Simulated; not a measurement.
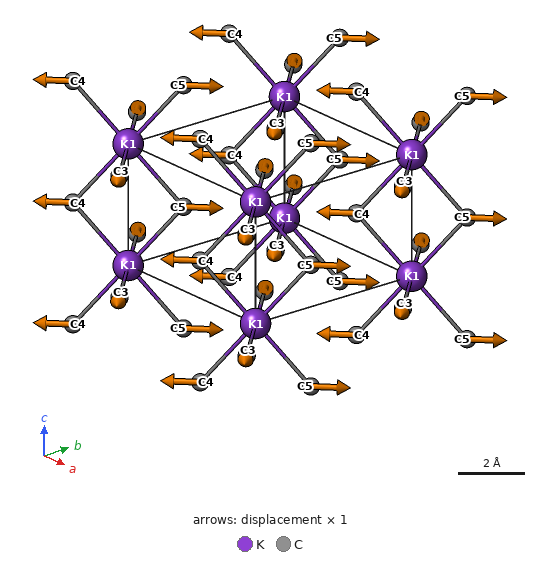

A relaxation of solid KC$_{4}$ (a generated structure, set up in Cmmm) (coarse preliminary run). The starting structure is drawn; orange arrows show the displacements (the part carried along by the change of the cell is left out), at their true length.

A ball-and-stick model of the cell of the calculation, seen from a free direction.

Level of theory: DFT PBE, scalar-relativistic, plane waves, PAW. Set-up: plane-wave cutoff 420 eV; k-point mesh 4 × 4 × 4; occupations gaussian; smearing width 0.1 eV; collinear spin; cell and atoms relaxed; force threshold 0.04 eV/Å; at most 70 steps.

Atoms of which element are displaced furthest, and by how much?

Carbon: up to 1.25 Å, against 0.00 Å for potassium.

Describe the change and its energy.

The largest moves relative to the cell, 1.25 Å, are those of C atoms. K stays in place. The volume changes by −42.7 %, with a = b 6.201 → 4.845 Å (−21.9 %), c 4.031 → 3.825 Å (−5.1 %), γ 90.0° → 98.6°. Some distances before and after: C–C 5.350 → 1.347 Å, C–C 3.420 → 1.332 Å, C–K 4.707 → 3.229 Å, C–K 2.643 → 3.136 Å. New bonds form: C–C (3.42 → 1.33 Å), C–C (5.35 → 1.35 Å), C–K (4.71 → 3.23 Å). Bond angles that change, for instance: K–C–K 99.4° → 75.2°, C–K–C 80.6° → 104.8°, C–K–C 99.4° → 75.2°. The space group stays Cmmm (No. 65). After 19 accepted moves (22 points after the start) the energy has fallen by 17.436 eV per cell of the calculation. The largest force component goes from 0.58 to 0.031 eV/Å. Pressure: 1.63 GPa at the start and −0.20 GPa at the end. The line search rejected the trial steps at points 6, 17 of the run. The SCF was repeated once at an unchanged geometry on a basis and grid sized afresh for the cell, which shifted the energy by 11.0 meV per cell of the calculation at most. The program noted that the starting moments weren't kept. The run may lie on a higher electronic state than the lowest, so the end point isn't shown to be the ground-state structure.

Limits of the set-up: the k-point mesh is coarse for a cell with partly filled bands.

The PBE cell relaxation behind this (5 atoms in its input) took 5.2 min of wall time on one thread of Arm Neoverse V2, with a peak memory of 0.62 GiB. Command: `dft run input.yaml --threads 1 --pin off --max-ram 2560MiB --backend cpu --events-out ev --progress --plain --runs-dir out`. The host was shared, so the time is rough. The program was a development build.
